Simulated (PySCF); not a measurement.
**C$_{2}$H$_{7}$BNSi, charge −1, SMILES `[BH3-]C[SiH2]C#N`: what the electrons do**

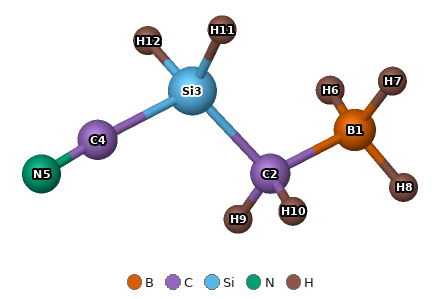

The molecule, with its atoms numbered as below. No frequency check shows the geometry to be a minimum.

Cartesian coordinates (Å):

```
B1       2.7629   -0.1233   -0.0023
C2       1.1966   -0.7302   -0.0020
Si3     -0.0776    0.6257    0.0006
C4      -1.8343   -0.0538    0.0011
N5      -2.8793   -0.5357   -0.0004
H6       2.9380    0.5607   -0.9966
H7       2.9386    0.5596    0.9946
H8       3.5406   -1.0610    0.0163
H9       1.0527   -1.3732   -0.8776
H10      1.0532   -1.3742    0.8746
H11     -0.1347    1.4988    1.1921
H12     -0.1355    1.5001   -1.1913
```

## 1. Bonding charge

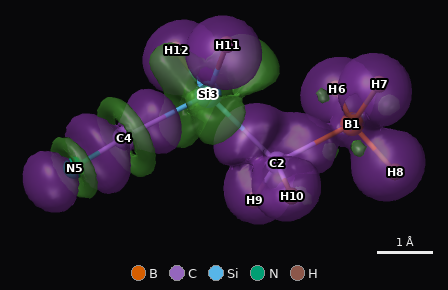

Deformation density (molecule less spherical, spin-averaged free atoms at the same positions), surfaces at ±0.06 e/Å³; purple: gain, green: loss.

Method: PBE0/aug-cc-pVDZ; geometry: GFN2-xTB; program: PySCF.

How much density has each bond gained at its critical point, relative to the free atoms?

Answer. C4–N5: +0.90 e/Å³ at the bond critical point (bond length 1.15 Å). C2–H9 and C2–H10: +0.59 e/Å³ at the bond critical point (bond length 1.10 Å). B1–H8: +0.27 e/Å³ at the bond critical point (bond length 1.22 Å). B1–H6 and B1–H7: +0.26 e/Å³ at the bond critical point (bond length 1.22 Å). C2–Si3: +0.17 e/Å³ at the bond critical point (bond length 1.86 Å). Si3–H11 and Si3–H12: +0.15 e/Å³ at the bond critical point (bond length 1.48 Å). B1–C2: +0.13 e/Å³ at the bond critical point (bond length 1.68 Å). Si3–C4: +0.03 e/Å³ at the bond critical point (bond length 1.88 Å); up to 0.6 Å beside the axis the gain reaches +0.42 e/Å³. In all, 3.1 electrons gather in the regions of gain relative to the promolecule of neutral atoms (this includes the anion's extra charge). A small or negative value marks a very polar bond, one between electron-rich atoms, whose free-atom densities already overlap strongly, a long bond to a heavier atom, or a closed-shell contact such as a hydrogen bond.

Where do the Hirshfeld charges lie?

Answer. The highest Hirshfeld charge is on Si3 (+0.34 e), the lowest on N5 (−0.29 e).

```tsv
atom	charge (e)
B1	−0.19
C2	−0.24
Si3	+0.34
C4	−0.06
N5	−0.29
H6	−0.14
H7	−0.14
H8	−0.14
H9	+0.02
H10	+0.02
H11	−0.09
H12	−0.09
```

## 2. Local ionisation energy

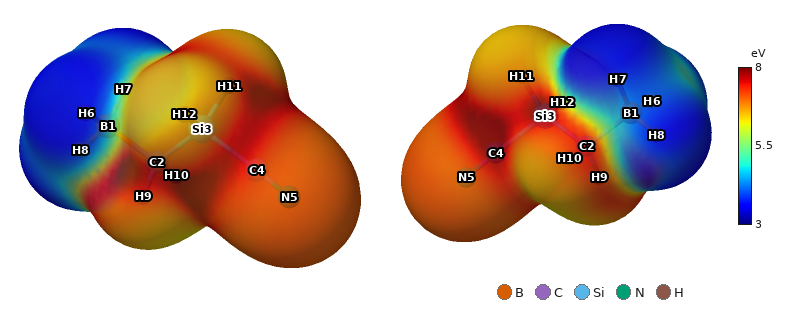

Average local ionisation energy on the surface of electron density 0.001 a.u. (back view left, front view right).

Where are the most loosely bound electrons on this surface?

Answer. The lowest value is 3.4 eV, 1.6 Å from H7. Further minima include 6.2 eV, about equally far (1.8 Å) from H9 and H10, over C2 (2.1 Å); 6.5 eV, 1.5 Å from H12, and at like points elsewhere. For comparison, the highest occupied orbital lies at −2.8 eV.

What volume does the surface enclose?

Answer. About 150 Å³.

## 3. Localised orbitals

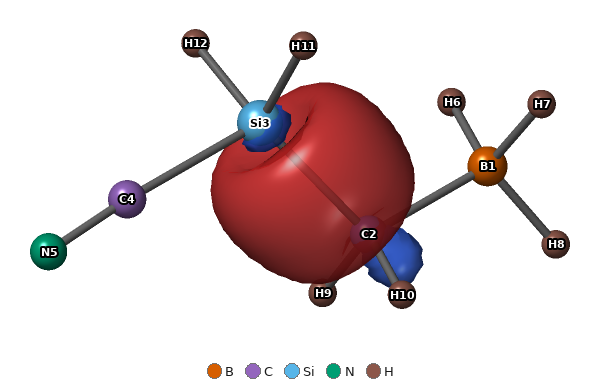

Pipek–Mezey orbitals, occupied; each surface holds about 80 % of the orbital's density. Energies are diagonal elements of the Fock matrix.

Computed with PySCF, B3LYP/6-31G*, geometry: GFN2-xTB. The basis has no diffuse functions, which an anion needs.

What does this orbital represent?

Answer. σ bond C2–Si3 (C2 55 %, Si3 44 %; −7.4 eV).

Cost: of two timed runs behind this (inputs of 12 atoms), the shorter took 11 s of wall time and the longer 26 s, on one thread of Arm Neoverse V2. The hosts were shared with other jobs, which can slow a run.
